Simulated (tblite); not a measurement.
```xyz
15
charge 0, multiplicity 1
C    -2.0944    0.1827   -0.7571
C    -0.7811   -0.3839   -0.2779
C    -0.4729   -0.2588    1.2344
Si    0.6882    0.7253    0.1346
C     2.4163   -0.1167   -0.1020
F     2.3537   -1.4604   -0.0606
F     3.3024    0.2481    0.8483
F     2.9952    0.2000   -1.2790
H    -2.1043    0.2813   -1.8401
H    -2.9146   -0.4741   -0.4696
H    -2.2719    1.1626   -0.3212
H    -0.5840   -1.3682   -0.6926
H    -0.1372   -1.1559    1.7373
H    -1.2211    0.2646    1.8117
H     0.8214    2.1612    0.0118
```

Describe the molecule in this file.

It has 15 atoms: 4 carbon, 7 hydrogen, 3 fluorine and 1 silicon (C₄H₇F₃Si). SMILES: `C[C@@H]1C[Si@H]1C(F)(F)F`. Independent rings (smallest set): 1 of 3 members. Among its groups: C–F bond, Si–H bond. The point group is C1. Coordination, clear cases only: 2 C tetrahedral.

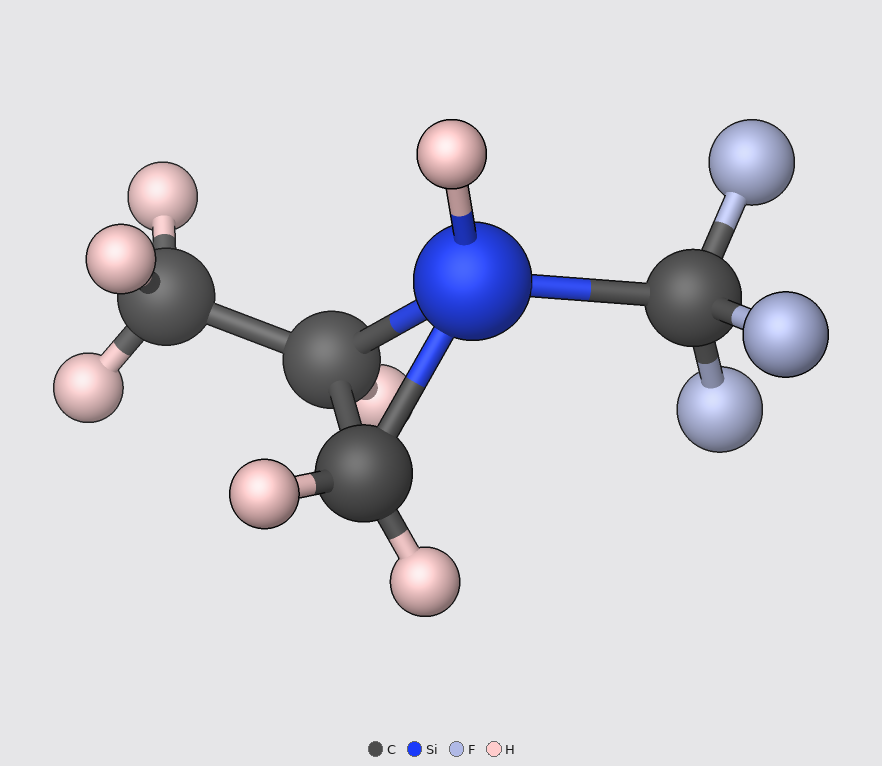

Figure made from data computed with tblite.

Time and hardware: the GFN2-xTB harmonic vibrations run behind this (15 atoms in its input) took 1.4 s of wall time on one thread of Intel Xeon at 2.5 GHz, with a peak memory of 0.18 GiB. The host was shared with other jobs, which can slow a run.
